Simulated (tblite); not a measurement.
Geometry relaxation of C5H7FSSi (part 1 of 3)

The run: geometry relaxation of C5H7FSSi. Method and program: GFN2-xTB geometry optimisation, gas phase (tblite 0.8.0).

It belongs to a series of runs on one base structure; here: H on C replaced by SCH3.

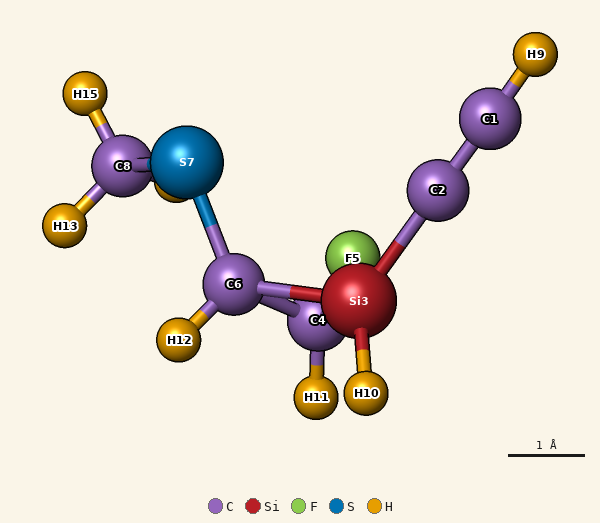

The starting structure (ball-and-stick view, seen at a tilt; atoms are numbered from 1 in the order of the input).

Summary

```json
{"quantity": "outcome", "value": "converged"}
{"quantity": "total energy", "value": "−648.4030 eV"}
{"quantity": "hardware", "value": "1 CPU thread, shared host"}
{"quantity": "wall time", "value": "0.54 s"}
{"quantity": "peak memory", "value": "0.18 GiB"}
```

The input
```
{"job": {"kind": "relax", "xc": "GFN2-xTB", "basis": "xTB"}, "charge": 0, "multiplicity": 1}
C      3.434800     1.130000     0.272800
C      2.616800     0.245600     0.271400
Si     1.392800    -1.124000     0.295500
C     -0.025800    -1.013400    -0.872100
F     -0.086600     0.013300    -1.775000
C     -0.438900    -0.746400     0.541200
S     -0.841900     0.849100     1.101500
C     -2.414600     1.129800     0.273400
H      4.136600     1.928800     0.267100
H      1.786100    -2.497800     0.684400
H     -0.353300    -1.937200    -1.338900
H     -0.959200    -1.544200     1.064200
H     -3.141400     0.346000     0.551500
H     -2.280700     1.125600    -0.818000
H     -2.829100     2.102700     0.574000
```

The first line tells a small driver script what to run in tblite; the rest is the geometry in Å.

Launch command:
```bash
OMP_NUM_THREADS=1 python <driver script> task.json out
```

Output
```
step      E/eV     max force
  0    -648.16520    2.254
  1    -648.27626    0.788
  2    -648.30352    1.901
  3    -648.32800    0.917
  4    -648.34540    0.348
  5    -648.35972    0.297
  6    -648.36832    0.346
  7    -648.37629    0.236
  8    -648.38157    0.154
  9    -648.38501    0.155
 10    -648.38762    0.151
 11    -648.39018    0.153
 12    -648.39210    0.116
 13    -648.39344    0.095
 14    -648.39462    0.096
 15    -648.39575    0.092
 16    -648.39662    0.074
 17    -648.39721    0.075
 18    -648.39772    0.073
 19    -648.39832    0.072
 20    -648.39892    0.077
 21    -648.39934    0.050
 22    -648.39962    0.043
 23    -648.39989    0.052
 24    -648.40026    0.064
 25    -648.40064    0.060
 26    -648.40093    0.042
 27    -648.40112    0.035
 28    -648.40130    0.047
 29    -648.40155    0.047
 30    -648.40183    0.049
 31    -648.40207    0.048
 32    -648.40224    0.034
 33    -648.40239    0.039
 34    -648.40254    0.028
 35    -648.40266    0.029
 36    -648.40274    0.028
 37    -648.40280    0.024
 38    -648.40286    0.020
 39    -648.40292    0.020
 40    -648.40297    0.019
 41    -648.40300    0.012
 42    -648.40302    0.008
```

Trajectory as extended XYZ (Å, eV, eV/Å), 43 frames, from step=0 to step=42
```
15
Properties=species:S:1:pos:R:3:forces:R:3 step=0 energy=-648.16520
C     3.4348    1.1300    0.2728    0.1380   0.2130  -0.0070
C     2.6168    0.2456    0.2714   -0.0730  -0.0680   0.0690
Si    1.3928   -1.1240    0.2955    2.0060  -0.4380   0.9290
C    -0.0258   -1.0134   -0.8721   -0.1890  -0.2590  -1.5570
F    -0.0866    0.0133   -1.7750   -0.2730  -0.0190  -0.0190
C    -0.4389   -0.7464    0.5412   -0.0020  -0.7980   0.8830
S    -0.8419    0.8491    1.1015   -0.1260   1.1030   0.4430
C    -2.4146    1.1298    0.2734   -1.0160  -0.0160  -0.4850
H     4.1366    1.9288    0.2671   -0.2700  -0.3270  -0.0090
H     1.7861   -2.4978    0.6844   -0.0800   0.5040  -0.1490
H    -0.3533   -1.9372   -1.3389   -0.4800   0.1010  -0.1130
H    -0.9592   -1.5442    1.0642   -0.4030   0.0750  -0.2850
H    -3.1414    0.3460    0.5515    0.3630   0.2680  -0.0650
H    -2.2807    1.1256   -0.8180    0.0490   0.0030   0.3800
H    -2.8291    2.1027    0.5740    0.3540  -0.3420  -0.0140
15
Properties=species:S:1:pos:R:3:forces:R:3 step=1 energy=-648.27626
C     3.4368    1.1330    0.2727   -0.3970  -0.3960   0.0000
C     2.6158    0.2446    0.2724    0.5260   0.5360   0.0810
Si    1.4214   -1.1303    0.3088    0.2620  -0.2020   0.2100
C    -0.0285   -1.0171   -0.8944    0.4570  -0.0800   0.2260
F    -0.0905    0.0130   -1.7753   -0.2790   0.1440  -0.1980
C    -0.4389   -0.7578    0.5539    0.7670  -0.1790   0.0210
S    -0.8437    0.8649    1.1078   -0.1940   0.5250   0.1500
C    -2.4291    1.1296    0.2665   -0.3710   0.0330  -0.1870
H     4.1327    1.9242    0.2670   -0.0550  -0.0580  -0.0180
H     1.7850   -2.4906    0.6823    0.0790   0.1240  -0.0340
H    -0.3602   -1.9357   -1.3405   -0.5400  -0.1680  -0.3010
H    -0.9650   -1.5431    1.0602   -0.5580  -0.1850  -0.0690
H    -3.1362    0.3498    0.5506    0.0950   0.0150   0.0070
H    -2.2800    1.1256   -0.8126    0.0430  -0.0050   0.0940
H    -2.8241    2.0978    0.5738    0.1660  -0.1050   0.0160
15
Properties=species:S:1:pos:R:3:forces:R:3 step=2 energy=-648.30352
C     3.4306    1.1272    0.2727    1.2710   1.4140  -0.0010
C     2.6246    0.2536    0.2741   -1.1080  -1.2880   0.0960
Si    1.4354   -1.1358    0.3168   -0.0270   0.2110  -0.0420
C    -0.0215   -1.0197   -0.8978    0.4330  -0.1180   0.3130
F    -0.0966    0.0154   -1.7788   -0.2270   0.0210  -0.0730
C    -0.4257   -0.7646    0.5584    0.5980   0.0630   0.0820
S    -0.8477    0.8792    1.1125   -0.1750   0.0780  -0.0510
C    -2.4403    1.1300    0.2610    0.0750   0.0120   0.0120
H     4.1305    1.9216    0.2666   -0.1680  -0.1730  -0.0210
H     1.7860   -2.4861    0.6810    0.1870  -0.1510   0.0440
H    -0.3718   -1.9382   -1.3462   -0.4160   0.0120  -0.1940
H    -0.9765   -1.5460    1.0576   -0.4060  -0.0160  -0.1460
H    -3.1328    0.3513    0.5504   -0.0880  -0.1470   0.0520
H    -2.2790    1.1256   -0.8091    0.0360  -0.0090  -0.1140
H    -2.8196    2.0944    0.5740    0.0150   0.0900   0.0430
15
Properties=species:S:1:pos:R:3:forces:R:3 step=3 energy=-648.32800
C     3.4387    1.1373    0.2726   -0.6180  -0.6770   0.0130
C     2.6209    0.2480    0.2769    0.5310   0.4890   0.0850
Si    1.4472   -1.1386    0.3235   -0.2550   0.1460  -0.1470
C    -0.0090   -1.0235   -0.8959    0.1640  -0.1600  -0.0030
F    -0.1052    0.0182   -1.7832   -0.1350  -0.1920   0.1490
C    -0.4051   -0.7700    0.5630    0.0870   0.1490   0.2970
S    -0.8536    0.8935    1.1163   -0.0870  -0.3090  -0.1950
C    -2.4498    1.1307    0.2560    0.3910  -0.0450   0.1580
H     4.1266    1.9174    0.2660    0.2870   0.3560  -0.0290
H     1.7892   -2.4837    0.6803    0.2530  -0.3340   0.0930
H    -0.3880   -1.9407   -1.3543   -0.2080   0.3030   0.0110
H    -0.9927   -1.5492    1.0537   -0.1130   0.2830  -0.2950
H    -3.1308    0.3509    0.5509   -0.2080  -0.2370   0.0700
H    -2.2776    1.1254   -0.8074    0.0230  -0.0110  -0.2660
H    -2.8151    2.0923    0.5747   -0.1120   0.2410   0.0590
15
Properties=species:S:1:pos:R:3:forces:R:3 step=4 energy=-648.34540
C     3.4367    1.1350    0.2728   -0.1400  -0.1460   0.0090
C     2.6221    0.2483    0.2779    0.2300   0.1680   0.0820
Si    1.4438   -1.1359    0.3213   -0.0690  -0.0450  -0.0420
C    -0.0071   -1.0253   -0.8957    0.1040  -0.0740   0.0340
F    -0.1067    0.0158   -1.7813   -0.1260  -0.1410   0.1100
C    -0.4043   -0.7678    0.5664    0.0900   0.0810   0.1580
S    -0.8546    0.8892    1.1137   -0.0200  -0.1700  -0.0930
C    -2.4445    1.1302    0.2582    0.1180  -0.0540   0.0470
H     4.1293    1.9208    0.2657    0.0950   0.1350  -0.0250
H     1.7923   -2.4880    0.6815    0.2020  -0.1570   0.0470
H    -0.3901   -1.9370   -1.3540   -0.2300   0.2050  -0.0100
H    -0.9937   -1.5458    1.0502   -0.1480   0.2090  -0.2360
H    -3.1335    0.3479    0.5518   -0.0780  -0.0930   0.0180
H    -2.2774    1.1253   -0.8108    0.0050  -0.0090  -0.1190
H    -2.8167    2.0954    0.5755   -0.0330   0.0910   0.0220
15
Properties=species:S:1:pos:R:3:forces:R:3 step=5 energy=-648.35972
C     3.4363    1.1352    0.2731    0.1960   0.2230   0.0060
C     2.6258    0.2491    0.2814   -0.0320  -0.1230   0.0780
Si    1.4447   -1.1365    0.3214    0.1220  -0.1590   0.0290
C    -0.0002   -1.0295   -0.8951   -0.0520   0.0150   0.0700
F    -0.1132    0.0115   -1.7786   -0.0730  -0.0760   0.0830
C    -0.3961   -0.7664    0.5742   -0.0170   0.0150  -0.0430
S    -0.8573    0.8868    1.1111    0.0810  -0.0650   0.0050
C    -2.4417    1.1286    0.2589   -0.0930  -0.0340  -0.0560
H     4.1317    1.9245    0.2647   -0.0160   0.0100  -0.0220
H     1.8001   -2.4935    0.6831    0.1660  -0.0310   0.0150
H    -0.4019   -1.9302   -1.3563   -0.1910   0.1240   0.0270
H    -1.0027   -1.5392    1.0409   -0.1220   0.1500  -0.1610
H    -3.1362    0.3439    0.5528    0.0220   0.0300  -0.0320
H    -2.2767    1.1249   -0.8150   -0.0240  -0.0110   0.0240
H    -2.8170    2.0987    0.5766    0.0330  -0.0700  -0.0240
15
Properties=species:S:1:pos:R:3:forces:R:3 step=6 energy=-648.36832
C     3.4377    1.1373    0.2734    0.2310   0.2570   0.0070
C     2.6297    0.2492    0.2857   -0.0710  -0.1710   0.0710
Si    1.4492   -1.1399    0.3228    0.1650  -0.1740   0.0370
C     0.0051   -1.0328   -0.8935   -0.1550   0.0550   0.0780
F    -0.1203    0.0074   -1.7756   -0.0150  -0.0070   0.0590
C    -0.3882   -0.7659    0.5797   -0.0950  -0.0180  -0.1600
S    -0.8585    0.8857    1.1098    0.1190  -0.0050   0.0410
C    -2.4423    1.1271    0.2579   -0.1270  -0.0260  -0.0740
H     4.1335    1.9278    0.2635   -0.0460  -0.0190  -0.0200
H     1.8093   -2.4981    0.6846    0.1520   0.0110   0.0050
H    -0.4159   -1.9231   -1.3582   -0.1340   0.0690   0.0780
H    -1.0133   -1.5320    1.0307   -0.0830   0.1010  -0.0960
H    -3.1378    0.3413    0.5531    0.0510   0.0750  -0.0550
H    -2.2765    1.1244   -0.8175   -0.0420  -0.0150   0.0750
H    -2.8161    2.0996    0.5771    0.0510  -0.1350  -0.0450
15
Properties=species:S:1:pos:R:3:forces:R:3 step=7 energy=-648.37629
C     3.4402    1.1408    0.2739    0.1300   0.1360   0.0100
C     2.6349    0.2486    0.2916   -0.0260  -0.1250   0.0580
Si    1.4563   -1.1463    0.3246    0.1110  -0.1120   0.0100
C     0.0078   -1.0355   -0.8904   -0.1900   0.0730   0.0570
F    -0.1279    0.0032   -1.7714    0.0440   0.0790   0.0210
C    -0.3817   -0.7657    0.5825   -0.1170  -0.0350  -0.2020
S    -0.8578    0.8845    1.1089    0.1030   0.0540   0.0400
C    -2.4443    1.1250    0.2558   -0.0600  -0.0210  -0.0450
H     4.1352    1.9317    0.2618   -0.0450  -0.0120  -0.0180
H     1.8221   -2.5032    0.6863    0.1400   0.0200   0.0010
H    -0.4330   -1.9143   -1.3586   -0.0760   0.0000   0.1240
H    -1.0260   -1.5225    1.0181   -0.0520   0.0340  -0.0230
H    -3.1388    0.3396    0.5525    0.0430   0.0710  -0.0590
H    -2.2771    1.1236   -0.8192   -0.0480  -0.0210   0.0720
H    -2.8144    2.0983    0.5769    0.0420  -0.1410  -0.0480
15
Properties=species:S:1:pos:R:3:forces:R:3 step=8 energy=-648.38157
C     3.4425    1.1437    0.2745    0.0030  -0.0120   0.0140
C     2.6395    0.2475    0.2968    0.0330  -0.0570   0.0440
Si    1.4620   -1.1523    0.3254    0.0110  -0.0270  -0.0260
C     0.0060   -1.0360   -0.8871   -0.1330   0.0690   0.0050
F    -0.1320    0.0016   -1.7679    0.0730   0.1310  -0.0110
C    -0.3798   -0.7658    0.5808   -0.0750  -0.0230  -0.1320
S    -0.8554    0.8839    1.1086    0.0540   0.0820   0.0110
C    -2.4457    1.1231    0.2540    0.0370  -0.0220  -0.0010
H     4.1362    1.9350    0.2603   -0.0340   0.0050  -0.0150
H     1.8337   -2.5069    0.6877    0.1280   0.0160   0.0000
H    -0.4458   -1.9081   -1.3562   -0.0500  -0.0530   0.1300
H    -1.0353   -1.5151    1.0090   -0.0460  -0.0210   0.0260
H    -3.1391    0.3393    0.5510    0.0180   0.0290  -0.0420
H    -2.2784    1.1226   -0.8195   -0.0360  -0.0260   0.0300
H    -2.8128    2.0953    0.5759    0.0180  -0.0910  -0.0320
15
Properties=species:S:1:pos:R:3:forces:R:3 step=9 energy=-648.38501
C     3.4439    1.1450    0.2751   -0.0720  -0.1000   0.0160
C     2.6430    0.2457    0.3007    0.0590  -0.0170   0.0320
Si    1.4650   -1.1565    0.3250   -0.0710   0.0310  -0.0500
C     0.0018   -1.0346   -0.8850   -0.0400   0.0510  -0.0530
F    -0.1328    0.0032   -1.7658    0.0720   0.1340  -0.0280
C    -0.3810   -0.7659    0.5769   -0.0260   0.0040  -0.0070
S    -0.8526    0.8844    1.1084    0.0120   0.0750  -0.0200
C    -2.4453    1.1214    0.2531    0.0930  -0.0240   0.0270
H     4.1362    1.9372    0.2591   -0.0290   0.0100  -0.0120
H     1.8434   -2.5089    0.6885    0.1110   0.0200  -0.0060
H    -0.4541   -1.9052   -1.3518   -0.0450  -0.0680   0.1030
H    -1.0413   -1.5108    1.0041   -0.0450  -0.0450   0.0420
H    -3.1390    0.3398    0.5492   -0.0010  -0.0170  -0.0180
H    -2.2800    1.1215   -0.8191   -0.0150  -0.0290  -0.0160
H    -2.8117    2.0917    0.5746   -0.0040  -0.0270  -0.0110
15
Properties=species:S:1:pos:R:3:forces:R:3 step=10 energy=-648.38762
C     3.4444    1.1450    0.2759   -0.0910  -0.1200   0.0150
C     2.6458    0.2432    0.3040    0.0500  -0.0110   0.0210
Si    1.4655   -1.1589    0.3236   -0.1110   0.0510  -0.0540
C    -0.0025   -1.0324   -0.8846    0.0330   0.0270  -0.0810
F    -0.1314    0.0070   -1.7648    0.0560   0.1000  -0.0300
C    -0.3831   -0.7658    0.5737    0.0070   0.0230   0.0970
S    -0.8500    0.8860    1.1080   -0.0080   0.0500  -0.0370
C    -2.4434    1.1198    0.2529    0.0920  -0.0200   0.0290
H     4.1353    1.9386    0.2581   -0.0340   0.0010  -0.0080
H     1.8521   -2.5095    0.6889    0.0900   0.0390  -0.0160
H    -0.4601   -1.9047   -1.3463   -0.0420  -0.0460   0.0630
H    -1.0458   -1.5088    1.0019   -0.0350  -0.0360   0.0360
H    -3.1388    0.3400    0.5475   -0.0010  -0.0470   0.0030
H    -2.2815    1.1201   -0.8190    0.0070  -0.0290  -0.0420
H    -2.8110    2.0884    0.5734   -0.0150   0.0190   0.0040
15
Properties=species:S:1:pos:R:3:forces:R:3 step=11 energy=-648.39018
C     3.4441    1.1437    0.2770   -0.0720  -0.0960   0.0120
C     2.6486    0.2395    0.3076    0.0160  -0.0270   0.0090
Si    1.4642   -1.1606    0.3213   -0.1090   0.0430  -0.0400
C    -0.0063   -1.0294   -0.8857    0.0720   0.0020  -0.0640
F    -0.1288    0.0129   -1.7645    0.0320   0.0380  -0.0210
C    -0.3855   -0.7653    0.5723    0.0270   0.0310   0.1470
S    -0.8472    0.8886    1.1069   -0.0090   0.0150  -0.0390
C    -2.4402    1.1178    0.2531    0.0430  -0.0080   0.0090
H     4.1333    1.9395    0.2569   -0.0450  -0.0190  -0.0030
H     1.8624   -2.5090    0.6889    0.0620   0.0680  -0.0300
H    -0.4667   -1.9052   -1.3396   -0.0310   0.0060   0.0140
H    -1.0507   -1.5076    1.0006   -0.0140  -0.0080   0.0200
H    -3.1383    0.3396    0.5458    0.0170  -0.0600   0.0200
H    -2.2828    1.1181   -0.8194    0.0280  -0.0280  -0.0470
H    -2.8106    2.0853    0.5721   -0.0160   0.0430   0.0120
15
Properties=species:S:1:pos:R:3:forces:R:3 step=12 energy=-648.39210
C     3.4432    1.1417    0.2781   -0.0360  -0.0500   0.0080
C     2.6506    0.2355    0.3107   -0.0220  -0.0480   0.0000
Si    1.4616   -1.1613    0.3189   -0.0650   0.0180  -0.0130
C    -0.0081   -1.0270   -0.8877    0.0550  -0.0070  -0.0100
F    -0.1262    0.0182   -1.7647    0.0130  -0.0210  -0.0050
C    -0.3866   -0.7645    0.5737    0.0250   0.0250   0.1110
S    -0.8452    0.8914    1.1056    0.0010  -0.0070  -0.0250
C    -2.4373    1.1161    0.2532   -0.0170   0.0050  -0.0170
H     4.1307    1.9397    0.2559   -0.0540  -0.0380   0.0020
H     1.8719   -2.5071    0.6882    0.0380   0.0860  -0.0400
H    -0.4729   -1.9054   -1.3341   -0.0150   0.0580  -0.0230
H    -1.0552   -1.5067    0.9998    0.0080   0.0220   0.0080
H    -3.1373    0.3382    0.5448    0.0410  -0.0530   0.0280
H    -2.2833    1.1160   -0.8205    0.0370  -0.0250  -0.0310
H    -2.8103    2.0834    0.5714   -0.0090   0.0360   0.0070
15
Properties=species:S:1:pos:R:3:forces:R:3 step=13 energy=-648.39344
C     3.4420    1.1394    0.2789   -0.0080  -0.0130   0.0050
C     2.6516    0.2318    0.3129   -0.0440  -0.0560  -0.0060
Si    1.4590   -1.1615    0.3173   -0.0110  -0.0050   0.0130
C    -0.0082   -1.0257   -0.8891    0.0100  -0.0020   0.0400
F    -0.1245    0.0214   -1.7649    0.0040  -0.0540   0.0090
C    -0.3865   -0.7637    0.5766    0.0080   0.0160   0.0350
S    -0.8440    0.8934    1.1043    0.0090  -0.0090  -0.0080
C    -2.4358    1.1150    0.2528   -0.0490   0.0110  -0.0320
H     4.1278    1.9390    0.2552   -0.0560  -0.0470   0.0060
H     1.8792   -2.5042    0.6870    0.0250   0.0810  -0.0420
H    -0.4777   -1.9043   -1.3310   -0.0020   0.0840  -0.0420
H    -1.0584   -1.5057    0.9992    0.0230   0.0380   0.0070
H    -3.1359    0.3362    0.5447    0.0570  -0.0370   0.0260
H    -2.2829    1.1141   -0.8217    0.0350  -0.0210  -0.0090
H    -2.8102    2.0827    0.5709   -0.0020   0.0140  -0.0040
```

Hardware used: one thread of Arm Neoverse N1. The machine was shared with other jobs.
